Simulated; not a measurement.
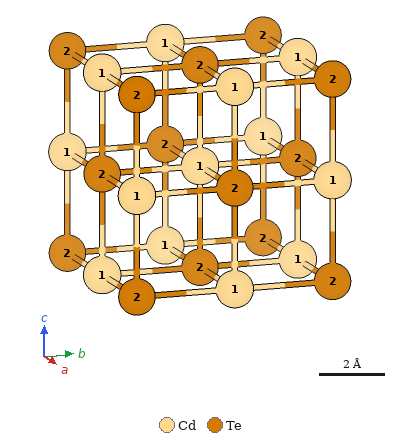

*The structure (ball-and-stick view of the cell 4 times as large as that of the calculation, set on its symmetry axes, seen slightly off an axis; atoms are numbered from 1 in the order of the input). An atom can appear more than once, as a periodic image.*

Near neighbours in the periodic cell (some may lie outside the picture): Cd has 6 Te at 3.20 Å; Te has 6 Cd at 3.20 Å.

Run report: CdTe, single-point calculation

The run: single-point calculation of CdTe (2 atoms in the cell). Method and program: DFT, PBE, plane waves, PAW, no spin polarisation.

The structure was built on a prototype by a generator; it need not be a known phase. Some settings of this run were made unusual or wrong on purpose. Figures and captions count atoms from 1; the log counts them from 0 in places.

Log
```
band count auto-derived: 33 (N_el = 36.0; filled up to band 18; 22 by the electrons, moments and atoms)
Engine: dft, aarch64-unknown-linux-gnu
Pseudopotentials: kind: paw
Pseudopotential: Cd, paw, valence charge 20, recommended cutoff 420 eV (normal), Cd.paw
Pseudopotential: Te, paw, valence charge 16, recommended cutoff 420 eV (normal), Te.paw
Functional definition: PBE
  parameter kappa = 0.804
  parameter beta = 0.06672455060314922
  exchange = pbe_x(kappa = kappa, mu = beta*pi^2/3)
  correlation = pbe_c(beta = beta)
Crystal: 2 atoms, lattice volume = 65.844 Å³
Basis set: ecut = 420 eV, 1243 PW (Γ), exchange–correlation on 64×64×64 points (8 copies of the dense FFT grid, shifted against one another)
Bands: 33, of which v1, the nominal top of the filled ones, is band 18 counted from 1 (17 counted from 0)
Symmetry: 48 space group operations
Space group: Fm-3m (ITA 225), of the structure as read, at distance tolerance 4.0e-5 Å
k-points: 16 of 216
Non-local potential: Cd, projectors of the file, l = 0: 3, l = 1: 2, l = 2: 2, l = 3: 1
Non-local potential: Te, projectors of the file, l = 0: 2, l = 1: 2, l = 2: 2, l = 3: 2
PAW form: soft (Blöchl's): semilocal exchange-correlation on the pseudo side does not see the compensation charge
PAW one-centre angular grid: Cd, 590 points (default); XC on 64 Gauss nodes
PAW one-centre angular grid: Te, 590 points (default); XC on 64 Gauss nodes
Initial density: superposition of atomic densities (neutral atoms: chi_scale 0, normalization atom), corrected by the library's trained network
Initial wavefunctions: pseudopotential atomic-orbital guess
Functional: x = pbe(κ = 0.804, μ = 0.2195149727645171), c = pbe(β = 0.06672455060314922)
SCF iter   1: F=—  HF=-15236.399904 eV  |F-HF|=—  |Δ(HF+E_count)|=         —  Δρ=8.17e-3  dr2=1.15e-1  ethr=1.77e-3  ⟨swp⟩=6.9  Hψ=2450  notcnv=0
preconditioner: auto → Kerker (q_TF=auto, 2.467 Å⁻¹)  [metal: Δε(μ)=0.845 eV  Ē_g=17.513 eV  σ=1.000 eV  W_gap=0.21  n_scr=14 (ndim 8)  ℏωp=19.4 eV  f_vac=0.051  D(μ)=0.97/eV (n_scr^D=0)]
SCF iter   2: F=—  HF=-15236.378165 eV  |F-HF|=—  |Δ(HF+E_count)|=   2.17e-2  Δρ=5.26e-3  dr2=4.67e-2  ethr=3.19e-4  ⟨swp⟩=1.0  Hψ=656  notcnv=0
SCF iter   3: F=—  HF=-15236.364019 eV  |F-HF|=—  |Δ(HF+E_count)|=   1.41e-2  Δρ=8.34e-4  dr2=3.92e-4  ethr=1.30e-4  ⟨swp⟩=1.8  Hψ=550  notcnv=0
SCF iter   4: F=—  HF=-15236.364209 eV  |F-HF|=—  |Δ(HF+E_count)|=   1.90e-4  Δρ=3.76e-4  dr2=5.16e-5  ethr=1.09e-6  ⟨swp⟩=2.0  Hψ=893  notcnv=0
SCF iter   5: F=—  HF=-15236.364278 eV  |F-HF|=—  |Δ(HF+E_count)|=   6.89e-5  Δρ=9.09e-5  dr2=4.38e-6  ethr=1.43e-7  ⟨swp⟩=2.0  Hψ=754  notcnv=0
SCF iter   6: F=—  HF=-15236.364279 eV  |F-HF|=—  |Δ(HF+E_count)|=   1.19e-6  Δρ=2.07e-5  dr2=2.54e-7  ethr=1.22e-8  ⟨swp⟩=2.8  Hψ=933  notcnv=0
SCF iter   7: F=-15236.364280 eV  HF=-15236.364280 eV  |F-HF|=2.65e-8  |Δ(HF+E_count)|=   4.84e-7  Δρ=4.66e-6  dr2=1.80e-8  ethr=2.78e-10  ⟨swp⟩=4.6  Hψ=1420  notcnv=0
SCF 1 converged in 7 iterations: F = -15236.364280 eV  dr2 = 1.80e-8
  greatest PAW one-centre occupation: 1.000 electrons in one spin orbital (limit 2), on the Cd atom at site 0 (counted from 0), in its partial waves of l = 0
SCF converged after 7 iterations
Free energy (F): -15236.364280 eV
Harris-Foulkes:  -15236.364280 eV  (|F-HF|=2.65e-8)
Internal energy: -15233.139100 eV  (E = F + TS)
E sigma→0 (E₀):  -15234.751690 eV
Entropy (-TS):   -3.225179 eV (-1612.590 meV/atom)
Fermi energy:    8.508781 eV
--- Per-component energies (eV) ---
  E_band       = -768.713391
  E_kinetic    = 684.301349
  E_local      = -4935.296046  (includes V_loc(G=0)·N_el)
  E_nonlocal   = -277.295394
  E_hartree    = 2501.775902
  E_xc         = -299.328774
  E_vxc        = -323.419691  (∫ρ·V_xc dr)
  E_paw        = -8745.663537  (= ΣΔE_a)
  E_vpaw       = -920.555399  (= ΣTr[D̂ρ^β])
  E_aug_tail   = -0.000190  (compensation charges beyond the density's cutoff)
  E_ewald      = -4161.632410
  E_smearing   = -3.225179  (= −TS)
  E_closure    = 0.000000  (closes the sum)
  Σ components = -15236.364280   (vs F -15236.364280, Δ=0.00e0)
--- Forces (eV/Å), atoms counted from 1 ---
  atom   1  Cd     0.00000000    -0.00000000    -0.00000000
  atom   2  Te    -0.00000000    -0.00000000    -0.00000000
  max |Σ_I F_I| component: 2.42e-28 eV/Å
--- Stress (GPa, compression-positive) ---
       -0.349507      -0.000000      -0.000000
        0.000000      -0.349507       0.000000
       -0.000000      -0.000000      -0.349507
  P = ⅓ Tr σ = -0.3495 GPa (-3.495 kbar)
```

This output came from the following input.

Input file
```yaml
crystal:
  lattice:
    - [0.0, 3.2049986979, 3.2049986979]
    - [3.2049986979, 0.0, 3.2049986979]
    - [3.2049986979, 3.2049986979, 0.0]
  atoms:
    - { symbol: Cd, position: [0.5, 0.5, 0.5] }
    - { symbol: Te, position: [0.0, 0.0, 0.0] }
basis:
  ecutwfc: 420
  ecutrho_ratio: 4
kpoints:
  mp_grid: { grid: [6, 6, 6] }
hamiltonian:
  xc: pbe
scf:
  occupations: { method: fermi_dirac, width: 1.0 }
  max_iter: 50
output:
  forces: true
  stress: true
```

Command:
```bash
dft run input.yaml --threads 4 --pin off --max-ram 8192MiB --backend cpu --events-out ev --progress --plain --runs-dir out
```

What the run reported

- outcome: converged
- space group (tolerance 0.01 Å): Fm-3m (225)
- electrons treated: 36
- free energy: −15236.3643 eV
- Fermi energy: 8.509 eV
- pressure: −0.35 GPa
- largest force (length of the vector): under 0.001 eV/Å
- hardware: 4 threads of Arm Neoverse V2, 24 GiB of memory available, shared host
- wall time: 0.51 s (CPU time 1.6 s)
- peak memory: 0.34 GiB

This input holds a deliberate fault: a smearing of electronvolts (`scf.occupations`). So wide a smearing fills empty bands and washes out gaps and moments. The program still converged, but the numbers can't be taken as results for the intended system.
